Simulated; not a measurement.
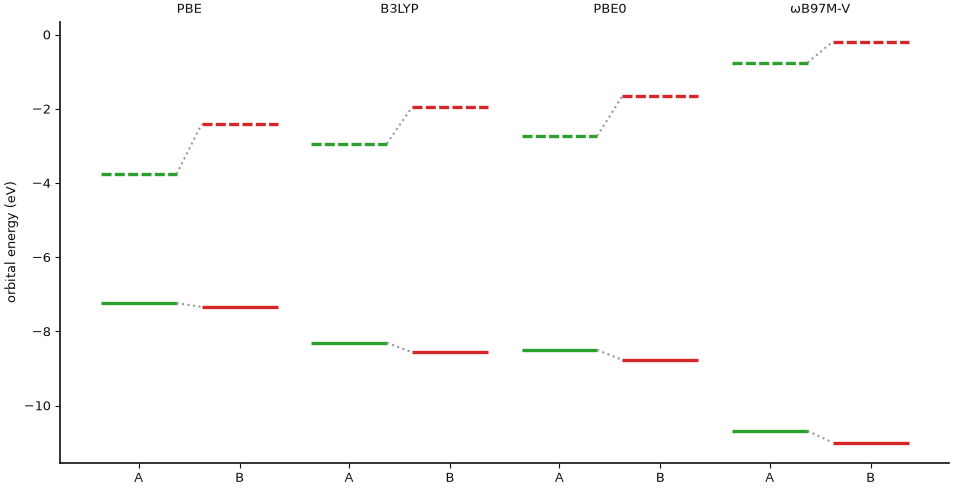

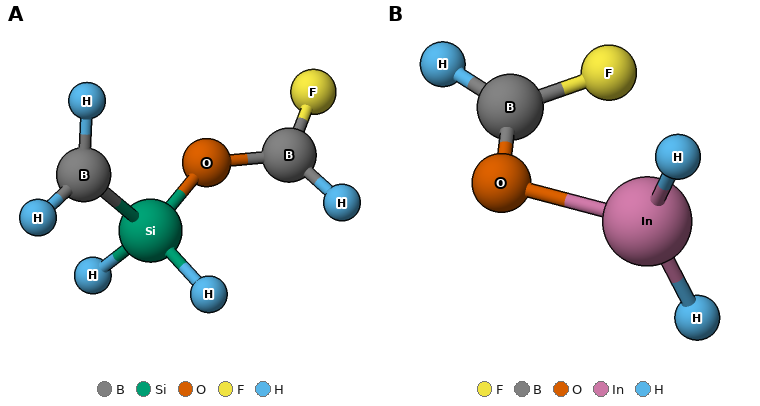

One change: A, B₂SiH₅OF (SMILES B[SiH2]OBF), becomes B, InBH₃OF (SMILES FB[O][InH2]). BSiH₄ (bound through Si) on O is replaced by InH₂. HOMO (solid) and LUMO (dashed) computed in def2-TZVPP at PBE0-D4/def2-TZVP geometries, both minima by their frequencies, gas phase.

Question: What does the change do to HOMO and LUMO?

Answer: PBE: the HOMO falls by 0.10 eV, the LUMO rises by 1.35 eV, and the separation goes from 3.48 to 4.93 eV. B3LYP: the HOMO falls by 0.25 eV, the LUMO rises by 0.99 eV, and the separation goes from 5.37 to 6.61 eV. PBE0: the HOMO falls by 0.27 eV, the LUMO rises by 1.09 eV, and the separation goes from 5.77 to 7.12 eV. ωB97M-V: the HOMO falls by 0.31 eV, the LUMO rises by 0.56 eV, and the separation goes from 9.93 to 10.81 eV.

Question: Do the functionals agree on the effect?

Answer: They agree on the direction for both levels; the HOMO shift lies between −0.31 and −0.10 eV and the LUMO shift between 0.56 and 1.35 eV, while the separations themselves differ by up to 6.4 eV between functionals.

Caveats: core potentials past krypton; spin-orbit coupling is left out, and with In it can shift these values; one conformer of each flexible molecule.
